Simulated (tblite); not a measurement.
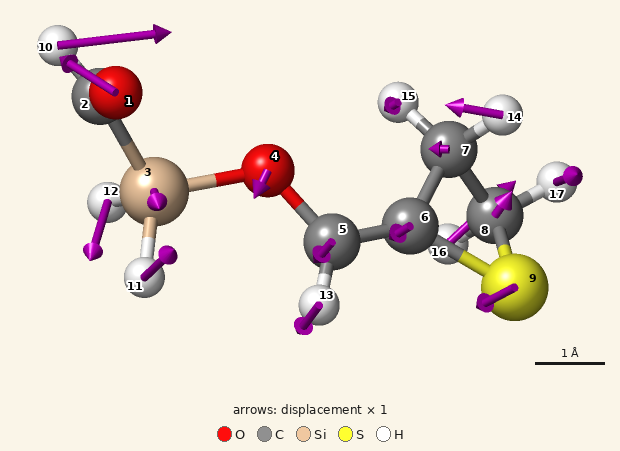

This is a relaxation of C$_{5}$H$_{8}$O$_{2}$SSi. The starting structure is drawn; purple arrows show the displacements, at their true length. The two geometries are superimposed by the best rigid fit.

Style: ball-and-stick. Shown at a tilt.

The calculation used GFN2-xTB geometry optimisation, gas phase (tblite 0.8.0). 

**What did the optimiser do to the structure, and how much energy did it gain?**

The energy falls by 1.175 eV in 183 geometry steps. The atom that moves furthest after the best rigid fit is H10 (1.70 Å). By element the largest moves are H 1.70 Å, O 1.33 Å, S 1.04 Å, Si 0.61 Å, C 0.60 Å. Some distances before and after: Si3–O4 1.728 → 1.623 Å, C2–Si3 1.862 → 1.909 Å, O4–C5 1.404 → 1.358 Å, O1–C2 1.244 → 1.204 Å. Bond angles that change, for instance: C2–Si3–O4 112.4° → 99.5°, Si3–O4–C5 120.1° → 131.2°, C7–C6–S9 87.9° → 96.7°. Among other motions, torsion angles change about C2–Si3 by about 100°, C6–C7 by about 40°, Si3–O4 by about 40°.

A run of the GFN2-xTB geometry optimisation behind this (17 atoms in its input) needed 1.7 s (wall time) on one thread of Intel Xeon, with a peak memory of 0.18 GiB. The host was shared with other jobs.
